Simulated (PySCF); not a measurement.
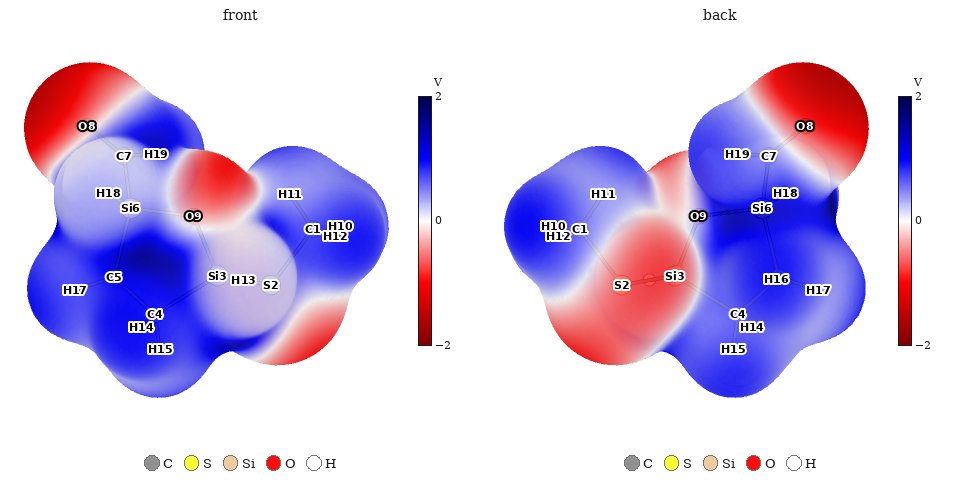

Figure 1: C$_{4}$H$_{10}$O$_{2}$SSi$_{2}$. The electrostatic potential painted on the density surface at 0.002 e/bohr³, seen from the front and from behind; the colour scale runs from red (negative) to blue (positive).

Geometry: GFN2-xTB.

Computed with PBE0/pcSseg-1, SCF density, gas phase, non-relativistic in PySCF 2.14.0.

```xyz
19

C     3.2559   -0.2569   -0.0997
S     2.0126   -1.1081   -1.1239
Si    0.4348   -1.2302    0.3051
C    -1.2437   -1.5943   -0.5041
C    -1.9594   -0.2515   -0.7225
Si   -1.3363    0.9445    0.6291
C    -1.0022    2.7170   -0.0023
O    -1.7467    3.6436    0.1864
O     0.1331    0.2671    0.9059
H     4.0849   -0.0082   -0.7530
H     2.8213    0.6426    0.3227
H     3.5886   -0.9242    0.6885
H     0.8095   -2.0223    1.4665
H    -1.8241   -2.2042    0.1876
H    -1.1744   -2.1542   -1.4353
H    -1.6881    0.1382   -1.7071
H    -3.0401   -0.3892   -0.7314
H    -2.0684    0.9160    1.8883
H    -0.0670    2.8835   -0.5817
```

Q: Where is the surface potential most negative and most positive?

A: The most negative region (about −1.5 V) lies over O8, the most positive (about +1.6 V) over Si3 and Si6. O8 is a likely acceptor of a hydrogen bond.

Q: How polar is the molecule by this calculation?

A: Its dipole moment is 2.17 D.

The PBE0/pcSseg-1 NMR shielding run behind this (19 atoms in its input) took 1.9 min of wall time on one thread of Arm Neoverse N1, with a peak memory of 0.99 GiB. The host was shared with other jobs.
